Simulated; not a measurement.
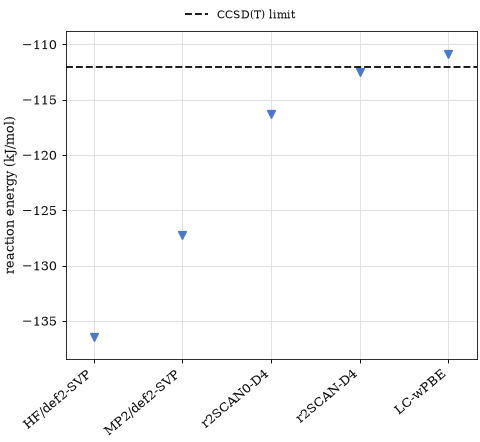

Electronic reaction energy of CH₆ClGaSi (C[SiH2][GaH][Cl]) + HBr (Br) → GaHBrCl ([Cl][GaH][Br]) + CH₆Si (C[SiH3]) (SMILES in brackets) at several levels (functionals in def2-TZVPP unless a basis is named), isolated molecules at PBE0-D4 triple-zeta geometries, minima by their frequencies, no zero-point or thermal terms. The line is frozen-core CCSD(T) at the basis limit (MP2 extrapolated from triple and quadruple zeta, plus CCSD(T) less MP2 in a smaller set). No dispersion term is added to LC-wPBE. The distance of HF/def2-SVP and MP2/def2-SVP to the limit includes basis error.

Q: Which level comes closest to the line (CCSD(T) limit), and which misses most?

A: Closest r2SCAN-D4 (−112.5 kJ/mol), against −112.0 kJ/mol; farthest HF/def2-SVP (−136.4 kJ/mol).

Q: What range do the values span, the line included?

A: From −136.4 kJ/mol (HF/def2-SVP) to −110.9 kJ/mol (LC-wPBE).

Known limits of this run: no scalar relativity up to krypton; outer-core shells are correlated without core-valence functions, which makes the correlated values less sure; one conformer of each flexible molecule.
